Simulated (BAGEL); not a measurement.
**BSiH3OF2 (SMILES FB(F)O[SiH3]): levels of theory compared**

Aim: a comparison of 4 runs (B3LYP/6-31G*, B3LYP/cc-pVDZ, PBE0/cc-pVDZ, RI-MP2/cc-pVDZ) of BSiH3OF2. 

The results are computed with BAGEL 1.2.2.

4 further runs of the same task are left out: 2 that didn't finish, 2 set aside as unsound or not needed. Runs told in other sessions of the task aren't counted.

## Step 1: The molecule

BSiH3OF2: 8 atoms, total charge 0, spin state singlet. SMILES: `FB(F)O[SiH3]`. The coordinates come from a PBE0-D4/def2-TZVP relaxation.

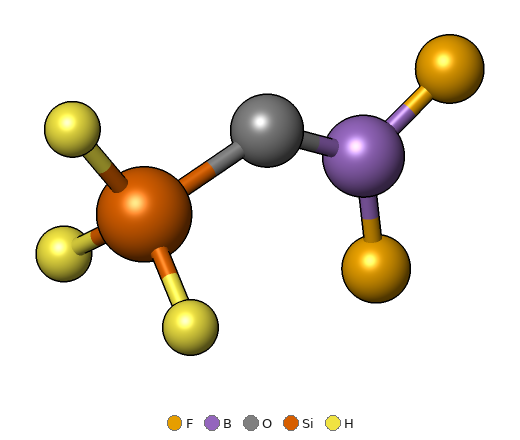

Viewed from a chosen angle; fluorine amber, boron purple, oxygen grey, silicon orange, hydrogen yellow.

## Step 2: A single-point energy at B3LYP/6-31G(d) (density fitting with qzvpp-jkfit, spherical functions) (run 1)

Input file input.json:

```json
{ "bagel" : [

{
  "title" : "molecule",
  "basis" : "6-31gs.json",
  "df_basis" : "qzvpp-jkfit",
  "angstrom" : true,
  "geometry" : [
    { "atom" : "F", "xyz" : [       1.644600,      -1.936200,       1.091800 ] },
    { "atom" : "B", "xyz" : [       0.585700,      -1.261700,       0.687700 ] },
    { "atom" : "F", "xyz" : [      -0.607700,      -1.793900,       0.922400 ] },
    { "atom" : "O", "xyz" : [       0.726600,      -0.084400,       0.064800 ] },
    { "atom" : "Si", "xyz" : [      -0.345100,       1.014900,      -0.568200 ] },
    { "atom" : "H", "xyz" : [      -1.234600,       1.517600,       0.506100 ] },
    { "atom" : "H", "xyz" : [       0.469500,       2.116500,      -1.124900 ] },
    { "atom" : "H", "xyz" : [      -1.146900,       0.370000,      -1.635500 ] }
  ]
},

{ "title" : "ks", "xc_func" : "b3lyp" },

{ "title" : "print", "file" : "orbitals.molden", "orbitals" : true }

]}
```

The basis set 6-31G* is read from a file made from the Basis Set Exchange's data (not shown).

Run with:

```console
$ BAGEL_NUM_THREADS=1 BAGEL input.json > input.out
```

Log:

```text
* using 1 threads per process

  ===============================================================
  ===============================================================

  *** Geometry ***

  { "atom" : "F", "xyz" : [      3.107844,     -3.658888,      2.063203 ] },
  { "atom" : "B", "xyz" : [      1.106813,     -2.384267,      1.299565 ] },
  { "atom" : "F", "xyz" : [     -1.148387,     -3.389980,      1.743083 ] },
  { "atom" : "O", "xyz" : [      1.373075,     -0.159493,      0.122454 ] },
  { "atom" : "Si", "xyz" : [     -0.652144,      1.917883,     -1.073742 ] },
  { "atom" : "H", "xyz" : [     -2.333056,      2.867848,      0.956390 ] },
  { "atom" : "H", "xyz" : [      0.887226,      3.999605,     -2.125753 ] },
  { "atom" : "H", "xyz" : [     -2.167327,      0.699199,     -3.090647 ] },

  Number of auxiliary basis functions:      488

  Since a DF basis is specified, we compute 2- and 3-index integrals:
    o Being stored without compression. Storage requirement is 0.025 GB

  Number of basis functions:       80
  Number of electrons      :       48

    * METHOD: MOLECULE                             0.28

  *** Kohn-Sham DFT ***

    * Removing 14041 points whose weight is below 1.00e-10
    * Grid points: 105207

  === Nuclear Repulsion ===
   220.4289584887

       - DIIS with orbital gradients will be used.

  === KS iteration (b3lyp / 6-31gs.json) ===
      0       -559.06055530          0.13172392           0.37
      1       -467.37404510          0.11150623           0.34
      2       -416.56620706          0.19479798           0.33
      3       -565.31765323          0.12645843           0.32
      4       -568.36241908          0.13306967           0.34
      5       -566.93106089          0.16095200           0.33
      6       -566.71707495          0.16557121           0.32
      7       -467.38597401          0.15795232           0.33
      8       -577.71410349          0.08804376           0.33
      9       -582.76176556          0.08622237           0.33
     10       -583.87916013          0.07419570           0.33
     11       -588.27100481          0.05380629           0.34
     12       -586.08284521          0.08034809           0.32
     13       -554.99503524          0.17464382           0.33
     14       -590.89966465          0.02978488           0.33
     15       -591.08598646          0.02055136           0.32
     16       -591.25050869          0.00308275           0.33
     17       -591.25495101          0.00171264           0.41
     18       -591.25585613          0.00089370           0.32
     19       -591.25616122          0.00024113           0.33
     20       -591.25618122          0.00004149           0.44
     21       -591.25618182          0.00001815           0.46
     22       -591.25618197          0.00000103           0.33
     23       -591.25618197          0.00000043           0.32
     24       -591.25618197          0.00000010           0.33
     25       -591.25618197          0.00000003           0.33
     26       -591.25618197          0.00000002           0.33
     27       -591.25618197          0.00000000           0.32
    * SCF iteration converged.

    * Permanent dipole moment:
           (    0.313256,    -0.509791,     0.285799) a.u.

    * METHOD: KS                                  10.11

    * METHOD: PRINT                                0.02

  ===============================================================
```

Run time: 11 s. Hardware: 1 thread of AMD EPYC 9B14 (Zen 4), shared host; peak memory 0.42 GiB.

## Step 3: The energy at B3LYP/cc-pVDZ (density fitting with qzvpp-jkfit) (run 2)

Input file job.json:

```json
{ "bagel" : [

{
  "title" : "molecule",
  "basis" : "cc-pvdz.json",
  "df_basis" : "qzvpp-jkfit",
  "angstrom" : true,
  "geometry" : [
    { "atom" : "F", "xyz" : [    1.644600,   -1.936200,    1.091800 ] },
    { "atom" : "B", "xyz" : [    0.585700,   -1.261700,    0.687700 ] },
    { "atom" : "F", "xyz" : [   -0.607700,   -1.793900,    0.922400 ] },
    { "atom" : "O", "xyz" : [    0.726600,   -0.084400,    0.064800 ] },
    { "atom" : "Si", "xyz" : [   -0.345100,    1.014900,   -0.568200 ] },
    { "atom" : "H", "xyz" : [   -1.234600,    1.517600,    0.506100 ] },
    { "atom" : "H", "xyz" : [    0.469500,    2.116500,   -1.124900 ] },
    { "atom" : "H", "xyz" : [   -1.146900,    0.370000,   -1.635500 ] }
  ]
},
{
  "title" : "ks",
  "xc_func" : "b3lyp"
},
{
  "title" : "print",
  "file" : "orbitals.molden",
  "orbitals" : true
}

]}
```

The basis set cc-pVDZ is read from a file made from the Basis Set Exchange's data (not shown).

Run with:

```console
$ BAGEL_NUM_THREADS=1 BAGEL job.json > job.out
```

Log:

```text
* using 1 threads per process

  ===============================================================
  ===============================================================

  *** Geometry ***

  { "atom" : "F", "xyz" : [      3.107844,     -3.658888,      2.063203 ] },
  { "atom" : "B", "xyz" : [      1.106813,     -2.384267,      1.299565 ] },
  { "atom" : "F", "xyz" : [     -1.148387,     -3.389980,      1.743083 ] },
  { "atom" : "O", "xyz" : [      1.373075,     -0.159493,      0.122454 ] },
  { "atom" : "Si", "xyz" : [     -0.652144,      1.917883,     -1.073742 ] },
  { "atom" : "H", "xyz" : [     -2.333056,      2.867848,      0.956390 ] },
  { "atom" : "H", "xyz" : [      0.887226,      3.999605,     -2.125753 ] },
  { "atom" : "H", "xyz" : [     -2.167327,      0.699199,     -3.090647 ] },

  Number of auxiliary basis functions:      488

  Since a DF basis is specified, we compute 2- and 3-index integrals:
    o Being stored without compression. Storage requirement is 0.031 GB

  Number of basis functions:       89
  Number of electrons      :       48

    * METHOD: MOLECULE                             0.21

  *** Kohn-Sham DFT ***

    * Removing 14041 points whose weight is below 1.00e-10
    * Grid points: 105207

  === Nuclear Repulsion ===
   220.4289584887

       - DIIS with orbital gradients will be used.

  === KS iteration (b3lyp / cc-pvdz.json) ===
      0       -558.81505725          0.10572757           0.41
      1       -466.96445138          0.13497156           0.39
      2       -426.22508976          0.22808248           0.39
      3       -565.60047965          0.09437120           0.39
      4       -581.65301985          0.04821328           0.39
      5       -590.60564236          0.02773264           0.39
      6       -591.16983688          0.01297810           0.38
      7       -591.23774918          0.00759599           0.39
      8       -591.26308962          0.00508212           0.38
      9       -591.27794112          0.00345397           0.39
     10       -591.28670863          0.00115531           0.39
     11       -591.28752407          0.00046655           0.38
     12       -591.28767592          0.00012069           0.38
     13       -591.28768719          0.00003210           0.38
     14       -591.28768782          0.00001359           0.38
     15       -591.28768793          0.00000313           0.38
     16       -591.28768794          0.00000167           0.39
     17       -591.28768794          0.00000045           0.39
     18       -591.28768794          0.00000019           0.38
     19       -591.28768794          0.00000002           0.39
     20       -591.28768794          0.00000002           0.38
     21       -591.28768794          0.00000000           0.38
    * SCF iteration converged.

    * Permanent dipole moment:
           (    0.301999,    -0.539784,     0.301320) a.u.

    * METHOD: KS                                   9.19

    * METHOD: PRINT                                0.03

  ===============================================================
```

It took 9.6 s on 1 thread of AMD EPYC 9B14 (Zen 4), shared host; peak memory 0.45 GiB.

## Step 4: A single-point energy at PBE0/cc-pVDZ (density fitting with qzvpp-jkfit) (run 3)

Changes to job.json since step 3:

```diff
@@ -6,3 +6,3 @@
   "df_basis" : "qzvpp-jkfit",
-  "angstrom" : true,
+  "angstrom" : "true",
   "geometry" : [
@@ -18,11 +18,4 @@
 },
-{
-  "title" : "ks",
-  "xc_func" : "b3lyp"
-},
-{
-  "title" : "print",
-  "file" : "orbitals.molden",
-  "orbitals" : true
-}
+{ "title" : "ks", "xc_func" : "pbe0" },
+{ "title" : "print", "file" : "orbitals.molden", "orbitals" : "true" }
```

The basis set cc-pVDZ is read from a file made from the Basis Set Exchange's data (not shown).

Run with:

```console
$ BAGEL_NUM_THREADS=1 BAGEL job.json > job.out
```

Log:

```text
* using 1 threads per process

  ===============================================================
  ===============================================================

  *** Geometry ***

  { "atom" : "F", "xyz" : [      3.107844,     -3.658888,      2.063203 ] },
  { "atom" : "B", "xyz" : [      1.106813,     -2.384267,      1.299565 ] },
  { "atom" : "F", "xyz" : [     -1.148387,     -3.389980,      1.743083 ] },
  { "atom" : "O", "xyz" : [      1.373075,     -0.159493,      0.122454 ] },
  { "atom" : "Si", "xyz" : [     -0.652144,      1.917883,     -1.073742 ] },
  { "atom" : "H", "xyz" : [     -2.333056,      2.867848,      0.956390 ] },
  { "atom" : "H", "xyz" : [      0.887226,      3.999605,     -2.125753 ] },
  { "atom" : "H", "xyz" : [     -2.167327,      0.699199,     -3.090647 ] },

  Number of auxiliary basis functions:      488

  Since a DF basis is specified, we compute 2- and 3-index integrals:
    o Being stored without compression. Storage requirement is 0.031 GB

  Number of basis functions:       89
  Number of electrons      :       48

    * METHOD: MOLECULE                             0.23

  *** Kohn-Sham DFT ***

    * Removing 14041 points whose weight is below 1.00e-10
    * Grid points: 105207

  === Nuclear Repulsion ===
   220.4289584887

       - DIIS with orbital gradients will be used.

  === KS iteration (pbe0 / cc-pvdz.json) ===
      0       -558.39374937          0.10549917           0.43
      1       -467.21340707          0.13584591           0.39
      2       -423.48433963          0.22900635           0.38
      3       -565.68136467          0.09128138           0.58
      4       -584.27645820          0.06304410           0.38
      5       -590.25628155          0.02654779           0.52
      6       -590.42010353          0.02350570           0.39
      7       -590.77747875          0.00812159           0.37
      8       -590.80270402          0.00581763           0.37
      9       -590.82760698          0.00297569           0.37
     10       -590.83483242          0.00025909           0.37
     11       -590.83487169          0.00006454           0.37
     12       -590.83487181          0.00006117           0.38
     13       -590.83487498          0.00000523           0.37
     14       -590.83487499          0.00000172           0.37
     15       -590.83487500          0.00000055           0.44
     16       -590.83487500          0.00000027           0.38
     17       -590.83487500          0.00000008           0.38
     18       -590.83487500          0.00000003           0.38
     19       -590.83487500          0.00000001           0.39
    * SCF iteration converged.

    * Permanent dipole moment:
           (    0.307934,    -0.551279,     0.307709) a.u.

    * METHOD: KS                                   8.77

    * METHOD: PRINT                                0.03

  ===============================================================
```

Wall time 9.4 s (1 thread of AMD EPYC 9B14 (Zen 4), shared host); peak memory 0.45 GiB.

## Step 5: A single-point energy at RI-MP2/cc-pVDZ (density fitting with qzvpp-jkfit) (run 4)

Input file mp2.json:

```json
{ "bagel": [

{
  "title": "molecule",
  "basis": "cc-pvdz.json",
  "df_basis": "qzvpp-jkfit",
  "angstrom": true,
  "geometry": [
    { "atom": "F", "xyz": [       1.644600,      -1.936200,       1.091800 ] },
    { "atom": "B", "xyz": [       0.585700,      -1.261700,       0.687700 ] },
    { "atom": "F", "xyz": [      -0.607700,      -1.793900,       0.922400 ] },
    { "atom": "O", "xyz": [       0.726600,      -0.084400,       0.064800 ] },
    { "atom": "Si", "xyz": [      -0.345100,       1.014900,      -0.568200 ] },
    { "atom": "H", "xyz": [      -1.234600,       1.517600,       0.506100 ] },
    { "atom": "H", "xyz": [       0.469500,       2.116500,      -1.124900 ] },
    { "atom": "H", "xyz": [      -1.146900,       0.370000,      -1.635500 ] }
  ]
},

{
  "title": "hf"
},

{
  "title": "mp2",
  "ncore": 9
}

]}
```

The basis set cc-pVDZ is read from a file made from the Basis Set Exchange's data (not shown).

Run with:

```console
$ BAGEL_NUM_THREADS=1 BAGEL mp2.json > mp2.out
```

Log:

```text
* using 1 threads per process

  ===============================================================
  ===============================================================

  *** Geometry ***

  { "atom" : "F", "xyz" : [      3.107844,     -3.658888,      2.063203 ] },
  { "atom" : "B", "xyz" : [      1.106813,     -2.384267,      1.299565 ] },
  { "atom" : "F", "xyz" : [     -1.148387,     -3.389980,      1.743083 ] },
  { "atom" : "O", "xyz" : [      1.373075,     -0.159493,      0.122454 ] },
  { "atom" : "Si", "xyz" : [     -0.652144,      1.917883,     -1.073742 ] },
  { "atom" : "H", "xyz" : [     -2.333056,      2.867848,      0.956390 ] },
  { "atom" : "H", "xyz" : [      0.887226,      3.999605,     -2.125753 ] },
  { "atom" : "H", "xyz" : [     -2.167327,      0.699199,     -3.090647 ] },

  Number of auxiliary basis functions:      488

  Since a DF basis is specified, we compute 2- and 3-index integrals:
    o Being stored without compression. Storage requirement is 0.031 GB

  Number of basis functions:       89
  Number of electrons      :       48

    * METHOD: MOLECULE                             0.21

  *** RHF ***

  === Nuclear Repulsion ===
   220.4289584887

      * DIIS with orbital gradients will be used.

  === RHF iteration (cc-pvdz.json) ===
      0       -589.05975306          0.01603693           0.07
      1       -589.24577232          0.01072121           0.06
      2       -589.33182915          0.00104460           0.06
      3       -589.33283034          0.00032370           0.06
      4       -589.33291936          0.00007312           0.06
      5       -589.33292446          0.00001148           0.06
      6       -589.33292464          0.00000335           0.06
      7       -589.33292465          0.00000090           0.06
      8       -589.33292465          0.00000027           0.06
      9       -589.33292465          0.00000012           0.06
     10       -589.33292465          0.00000003           0.06
     11       -589.33292465          0.00000001           0.06
     12       -589.33292465          0.00000000           0.06
    * SCF iteration converged.

    * Permanent dipole moment:
           (    0.347415,    -0.615827,     0.343892) a.u.

    * METHOD: HF                                   0.99

  *** RHF ***

  === Nuclear Repulsion ===
   220.4289584887

      * DIIS with orbital gradients will be used.

  === RHF iteration (cc-pvdz.json) ===
      0       -589.33292465          0.00000000           0.06
    * SCF iteration converged.

    * Permanent dipole moment:
           (    0.347415,    -0.615827,     0.343892) a.u.

  === DF-MP2 calculation ===

    * freezing 9 orbitals
    * 3-index integral transformation done
    * assembly done

      MP2 correlation energy:   -0.7297509578      0.04

      MP2 total energy:       -590.0626756111

    * METHOD: MP2                                  0.18

  ===============================================================
```

It took 1.6 s on 1 thread of AMD EPYC 9B14 (Zen 4), shared host.

## Step 6: All runs side by side

```csv
run,level,frozen core orbitals,energy (Eh),dipole moment (D),HOMO energy (eV),LUMO energy (eV),wall time
1,"B3LYP/6-31G* (density fitting with qzvpp-jkfit, spherical functions)",–,-591.256182,1.69,-9.24,0.04,11 s
2,B3LYP/cc-pVDZ (density fitting with qzvpp-jkfit),–,-591.287688,1.75,-9.27,0.08,9.6 s
3,PBE0/cc-pVDZ (density fitting with qzvpp-jkfit),–,-590.834875,1.79,-9.52,0.28,9.4 s
4,RI-MP2/cc-pVDZ (density fitting with qzvpp-jkfit),9,-590.062676,–,–,–,1.6 s
```

## Step 7: Summary of results

```
                                          quantity          value
                               run 4: total energy  -590.06268 Eh
run 4: correlation energy (9 core orbitals frozen)     -729.8 mEh
```

In words: Over runs 1, 2, 3 the dipole moment (its size) runs from 1.69 D (B3LYP/6-31G*) to 1.79 D (PBE0/cc-pVDZ). The two ends differ in method and basis. Over runs 1, 2, 3 the HOMO–LUMO gap runs from 9.27 eV (B3LYP/6-31G*) to 9.80 eV (PBE0/cc-pVDZ). Totals of different functionals can't be ranked against each other. All runs together took 31 s, the longest 11 s.
